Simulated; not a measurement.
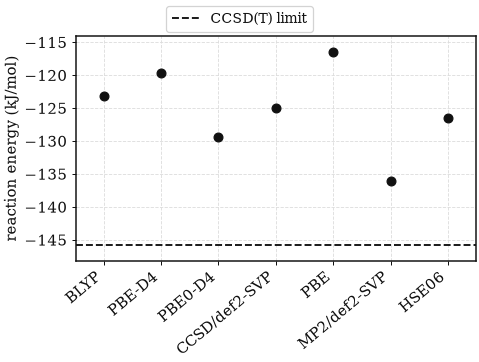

Electronic reaction energy of CH₆F₂Si₂ (C[SiH2][SiH](F)F) + C₂H₈BN (CBNC) → C₂H₁₀BNSi (CBN[SiH2]C) + CH₄F₂Si (C[SiH](F)F) (SMILES in brackets) at several levels (functionals in def2-TZVPP unless a basis is named), isolated molecules at PBE0-D4 triple-zeta geometries, minima by their frequencies, no zero-point or thermal terms. The line is frozen-core CCSD(T) at the basis limit (MP2 extrapolated from triple and quadruple zeta, plus CCSD(T) less MP2 in a smaller set). No dispersion term is added to BLYP, PBE and HSE06. The distance of CCSD/def2-SVP and MP2/def2-SVP to the limit includes basis error.

What do zero-point energy and temperature add?

Answer. Zero-point change −4.1 kJ/mol; at 298.15 K and 1 bar the CCSD(T) limit plus thermal terms gives an enthalpy of reaction of −150.6 and a free energy of −148.2 kJ/mol (harmonic PBE0-D4 modes, ideal gas).

Give the values.

Answer.
| level | kJ/mol | less CCSD(T) limit |
| --- | --- | --- |
| BLYP | −123.1 | 22.7 |
| PBE-D4 | −119.6 | 26.2 |
| PBE0-D4 | −129.3 | 16.5 |
| CCSD/def2-SVP | −124.9 | 20.9 |
| PBE | −116.4 | 29.4 |
| MP2/def2-SVP | −136.0 | 9.8 |
| HSE06 | −126.6 | 19.3 |
| CCSD(T) limit | −145.8 | 0.0 |

Note: one conformer of each flexible molecule.
